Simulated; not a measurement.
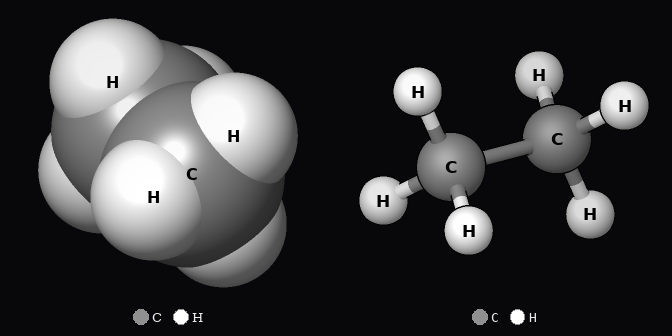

Both panels show the same species.

> Give the formula.

C2H6, 8 atoms: 2 carbon and 6 hydrogen.

> How many atoms are distinct by symmetry?

2: 2 C, 6 H.

> How many bonds of each kind are drawn?

6 C–H, 1 C–C. Sticks follow a distance rule.

> What is the point group of this geometry?

D3d.

The parts below concern this one geometry. Atoms keep their numbers from picture to picture. The geometry was computed by an optimisation with PBE0-D4/def2-TZVP.

## Thermal motion

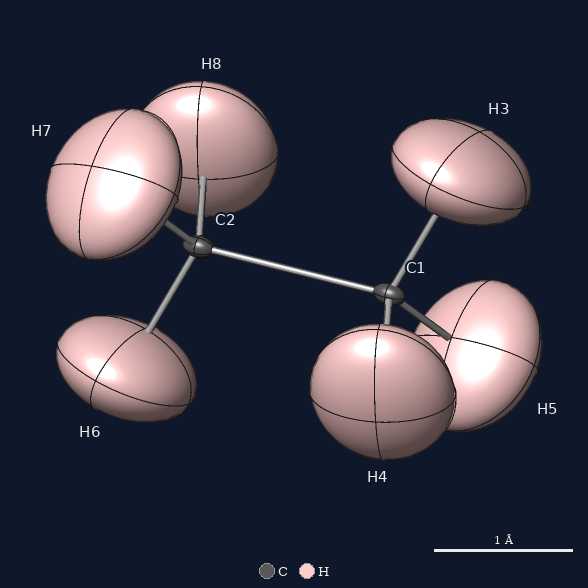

Displacement ellipsoids at the 50 % level, enlarged 3 times, from the internal vibrations of the free molecule (harmonic, no overall translation or rotation; no half-axis is drawn under 0.075 Å). Vibrations computed with RKS PBE0-D4/def2-TZVP. Temperature: 100 K.

> Which atom has the largest mean-square displacement?

H3, H4, H5, H6, H7, H8, with U_eq = 0.0116 Å².

> Does H8 move more along its bond or across it?

Across it: the root-mean-square amplitude is 0.073 Å along the bond and up to 0.128 Å across, since bending and torsion are softer than stretching.

List U_eq and the three principal root-mean-square amplitudes for each kind of atom.

```tsv
atom	U_eq (Å²)	rms amplitudes (Å)
C1, C2	0.00045	0.018, 0.018, 0.027
H3, H4, H5, H6…	0.0116	0.072, 0.115, 0.128
```

## Charges

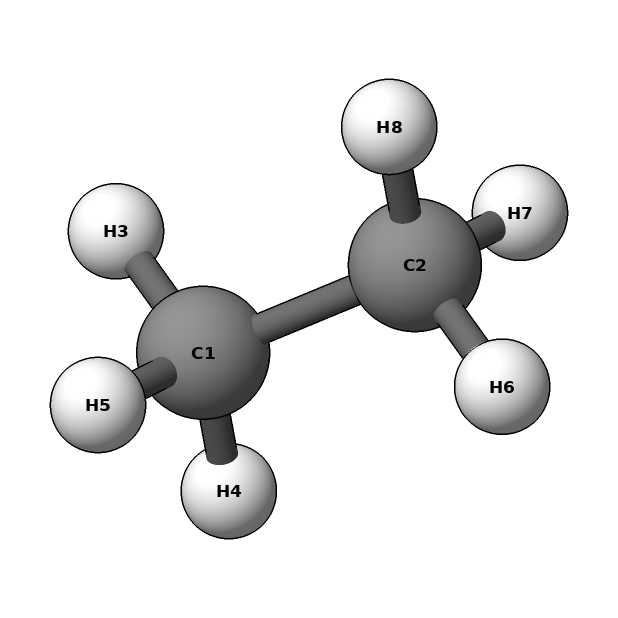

The questions are on Mulliken charges. Properties computed with RKS PBE0-D4/def2-TZVP.

List the Mulliken charges.

```csv
atom,value (e)
C1,−0.35
C2,−0.35
H3,0.12
H4,0.12
H5,0.12
H6,0.12
H7,0.12
H8,0.12
```

## Electronic properties

Level of theory: RKS BLYP-D4/def2-TZVPP.

> Give the dispersion correction at this level.

−16.6 kJ/mol.

Mulliken values depend strongly on the basis set and can even reverse the polarity of a bond.

Wall time of the runs with 8 atoms in the input: BLYP-D4/def2-TZVPP, 1.3 s; PBE0-D4/def2-TZVP relaxation, 4.5 s; PBE0-D4/def2-TZVP vibrational analysis, 35 s. They ran on 4 threads of Intel Xeon at 2.5 GHz. Launch command: `dft run in.yaml --threads 4 --pin off --events-out ev --progress --plain --max-ram 9574MiB`. The times give a sense of scale, and aren't a controlled comparison. The hosts were shared, so the times are rough. The program was a development build.
